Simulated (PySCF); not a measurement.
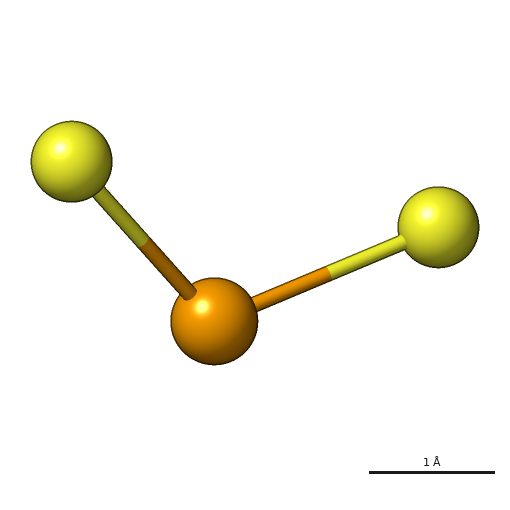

Colours: selenium orange, sulfur yellow.

Computed geometry: PBE0/def2-TZVP optimisation.

Identify the structure.

It has 3 atoms: 1 selenium and 2 sulfur (SeS₂). This geometry has C2v symmetry. Coordination: 1 Se bent.

The parts below concern this one geometry. Atoms keep their numbers from picture to picture.

## Electronic properties

Level of theory: RKS-based PBE0, Se def2-TZVP, S def2-TZVP; non-relativistic; density fitting (PySCF 2.14.0).

Estimate the dipole moment.

Answer. 1.18 D.

Give the HOMO energy (Kohn–Sham orbital) at this level.

Answer. −7.55 eV.

What is the ideal-gas entropy at 298 K (rigid rotor, harmonic)?

Answer. 287.2 J/(mol K).

Estimate the LUMO energy (Kohn–Sham orbital).

Answer. −4.43 eV.

## Charges

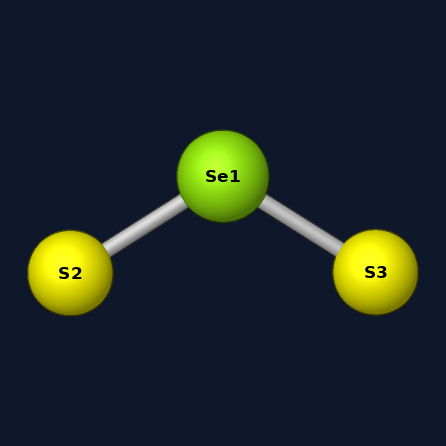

The questions are on Mulliken charges. Method: RKS-based PBE0, Se def2-TZVP, S def2-TZVP; non-relativistic; density fitting (PySCF 2.14.0).

Give the Mulliken charges atom by atom.

| atom | value (e) |
| --- | --- |
| Se1 | 0.39 |
| S2 | −0.20 |
| S3 | −0.20 |

## Thermal motion

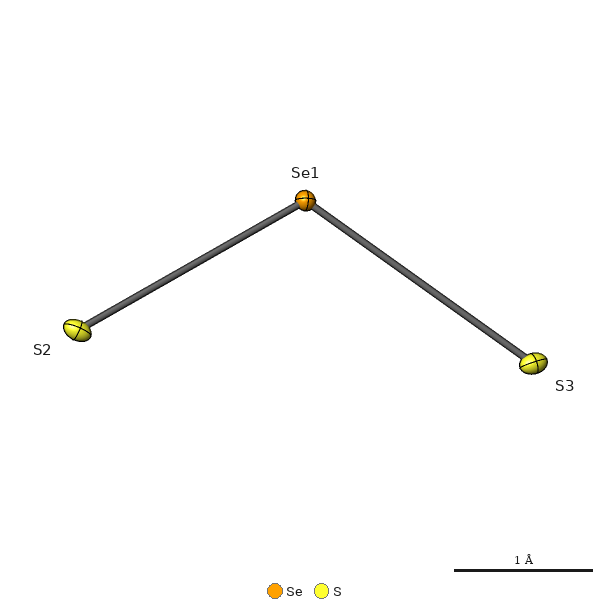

Displacement ellipsoids at the 50 % level, enlarged 2 times, from the internal vibrations of the free molecule (harmonic, no overall translation or rotation; no half-axis is drawn under 0.075 Å). Vibrations computed with RKS-based PBE0, Se def2-TZVP, S def2-TZVP; non-relativistic; density fitting (PySCF 2.14.0). Temperature: 100 K.

List U_eq and the three principal root-mean-square amplitudes for each kind of atom.

```tsv
atom	U_eq (Å²)	rms amplitudes (Å)
Se1	0.00017	0.000, 0.012, 0.019
S2, S3	0.00060	0.000, 0.024, 0.035
```

Mulliken values depend strongly on the basis set and can even reverse the polarity of a bond.

Timing: the PySCF run behind this (3 atoms in its input) took 16 s of wall time on 4 threads (processor not recorded).
